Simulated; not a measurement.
# C6H7N (4-methylpyridine) at B3LYP/6-31G(d) (Cartesian functions)

What is the energy change on altering one bond length of C6H7N (4-methylpyridine) at B3LYP/6-31G* (Cartesian functions)? 

Program for the calculation: unnamed code.

48 further runs of the same task are left out: 48 set aside as unsound or not needed. Runs told in other sessions of the task aren't counted.

## 1. The molecule

C6H7N has 14 atoms, charge 0, and is taken as a singlet. SMILES: `Cc1ccncc1`. The coordinates come from a PBE0-D4/def2-TZVP relaxation.

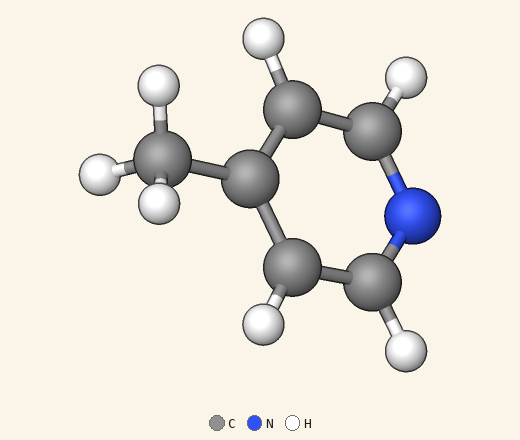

The structure, seen from a chosen angle (carbon grey, nitrogen blue, hydrogen white).

## 2. The energy at B3LYP/6-31G(d) (Cartesian functions)

molecule.yaml reads:

```yaml
crystal:
  periodic: [false, false, false]
  atoms:
    - symbol: C
      position_ang: [0.541870, -1.232740, 1.488780]
    - symbol: C
      position_ang: [0.150090, -0.318230, 0.372420]
    - symbol: C
      position_ang: [-0.655680, -0.749850, -0.674620]
    - symbol: C
      position_ang: [-1.013820, 0.143300, -1.671650]
    - symbol: N
      position_ang: [-0.630010, 1.414730, -1.698780]
    - symbol: C
      position_ang: [0.142690, 1.825770, -0.699580]
    - symbol: C
      position_ang: [0.554800, 1.011070, 0.342840]
    - symbol: H
      position_ang: [0.605970, -2.268320, 1.150840]
    - symbol: H
      position_ang: [-0.200610, -1.195020, 2.291820]
    - symbol: H
      position_ang: [1.503460, -0.947210, 1.918320]
    - symbol: H
      position_ang: [-1.001930, -1.776910, -0.717720]
    - symbol: H
      position_ang: [-1.642380, -0.185140, -2.495360]
    - symbol: H
      position_ang: [0.455190, 2.866310, -0.732270]
    - symbol: H
      position_ang: [1.190340, 1.412240, 1.124970]
basis:
  gaussian:
    orbitals: "6-31G*"
total_charge: 0
hamiltonian:
  xc: {name: B3LYP}
accuracy: high
output:
  orbitals: {seedname: orbitals}
```

Run with:

```
$ dft run molecule.yaml --threads 1 --pin off --max-ram 3480MiB --events-out events.jsonl --progress --plain --runs-dir runs
```

Output:

```text
Warning: RAYON_NUM_THREADS=1 ignored (pool sized by the plan → 1); use --threads N
Functional definition: B3LYP
  name "B3LYP"
  parameter a0 = 0.2
  parameter ax = 0.72
  parameter ac = 0.81
  exchange = (1 - a0 - ax)*slater_x + ax*b88_x + a0*exact_x
  correlation = (1 - ac)*vwn_rpa_c + ac*lyp_c
2872 factors; integrals over basis functions are off by at most 3.1e-9 eV
mean field evaluation 1: about -7818.3548 eV, gradient 5.6e1 eV
mean field evaluation 2: about -7817.1346 eV, gradient 6.1e1 eV
mean field evaluation 4: about -7825.8524 eV, gradient 4.1e0 eV
mean field evaluation 8: about -7826.0944 eV, gradient 1.3e-1 eV
mean field evaluation 16: about -7826.0945 eV, gradient 1.0e-4 eV
mean field -7826.09449929 eV, -287.6036681316 hartree, gradient 1.1e-8 eV, S^2 0.000000; 0 other end points of the search recorded, 0 dependent functions left out
reference -7826.09453803 eV, -287.6036695551 hartree; 25, 25 occupied and 94, 94 virtual orbitals, 2872 factors
Total energy: -7826.09453803 eV, -287.6036695551 hartree
```

Wall time 19 s (1 thread of Arm Neoverse V1, shared host); peak memory 0.52 GiB.

## 3. The distorted shape at the same level

run.yaml reads:

```yaml
crystal:
  periodic: [false, false, false]
  atoms:
    - {symbol: C, position_ang: [0.291870, -2.065172, 1.514932]}
    - {symbol: C, position_ang: [-0.099910, -1.150662, 0.398572]}
    - {symbol: C, position_ang: [-0.905680, -1.582282, -0.648468]}
    - {symbol: C, position_ang: [-1.263820, -0.689132, -1.645498]}
    - {symbol: "N", position_ang: [-0.880010, 0.582298, -1.672628]}
    - {symbol: C, position_ang: [-0.107310, 0.993338, -0.673428]}
    - {symbol: C, position_ang: [0.304800, 0.178638, 0.368992]}
    - {symbol: H, position_ang: [0.355970, -3.100752, 1.176992]}
    - {symbol: H, position_ang: [-0.450610, -2.027452, 2.317972]}
    - {symbol: H, position_ang: [1.253460, -1.779642, 1.944472]}
    - {symbol: H, position_ang: [-1.251930, -2.609342, -0.691568]}
    - {symbol: H, position_ang: [-1.892380, -1.017572, -2.469208]}
    - {symbol: H, position_ang: [0.455190, 2.866310, -0.732270]}
    - {symbol: H, position_ang: [0.940340, 0.579808, 1.151122]}
basis:
  gaussian: {orbitals: "6-31G*"}
accuracy: high
output: {orbitals: {seedname: orbitals}}
hamiltonian: {xc: {name: B3LYP}}
```

Run with:

```
$ dft run run.yaml --threads 1 --pin off --max-ram 3480MiB --events-out events.jsonl --progress --plain --runs-dir runs
```

Output:

```text
Warning: RAYON_NUM_THREADS=1 ignored (pool sized by the plan → 1); use --threads N
Functional definition: B3LYP
  name "B3LYP"
  parameter a0 = 0.2
  parameter ax = 0.72
  parameter ac = 0.81
  exchange = (1 - a0 - ax)*slater_x + ax*b88_x + a0*exact_x
  correlation = (1 - ac)*vwn_rpa_c + ac*lyp_c
2874 factors; integrals over basis functions are off by at most 3.5e-9 eV
mean field evaluation 1: about -7813.3646 eV, gradient 5.9e1 eV
mean field evaluation 2: about -7801.1237 eV, gradient 8.5e1 eV
mean field evaluation 4: about -7822.3702 eV, gradient 6.9e0 eV
mean field evaluation 8: about -7822.6951 eV, gradient 1.2e0 eV
mean field evaluation 16: about -7822.6991 eV, gradient 4.0e-4 eV
mean field -7822.69908116 eV, -287.4788888166 hartree, gradient 9.1e-8 eV, S^2 0.000000; 0 other end points of the search recorded, 0 dependent functions left out
reference -7822.69912228 eV, -287.4788903279 hartree; 25, 25 occupied and 94, 94 virtual orbitals, 2874 factors
Total energy: -7822.69912228 eV, -287.4788903279 hartree
```

Wall time 20 s (1 thread of Arm Neoverse V1, shared host); peak memory 0.52 GiB.

## 4. Results

At B3LYP/6-31G* (Cartesian functions):

| quantity | value |
| --- | --- |
| first shape: total energy | -287.60367 Eh |
| first shape: HOMO energy | -6.75 eV |
| first shape: LUMO energy | -0.42 eV |
| first shape: HOMO–LUMO gap | 6.33 eV |
| distorted shape: total energy | -287.47889 Eh |
| distorted shape: HOMO energy | -6.74 eV |
| distorted shape: LUMO energy | -1.53 eV |
| distorted shape: HOMO–LUMO gap | 5.21 eV |
| energy change with the C6–H13 bond stretched from 1.087 to 1.957 Å | 3.395 eV |

What this shows: With the C6–H13 bond stretched from 1.087 to 1.957 Å the energy rises by 3.40 eV (78 kcal/mol). The first shape isn't relaxed at this level, so the change isn't measured from a minimum. A restricted reference can't describe the breaking bond well at this length.
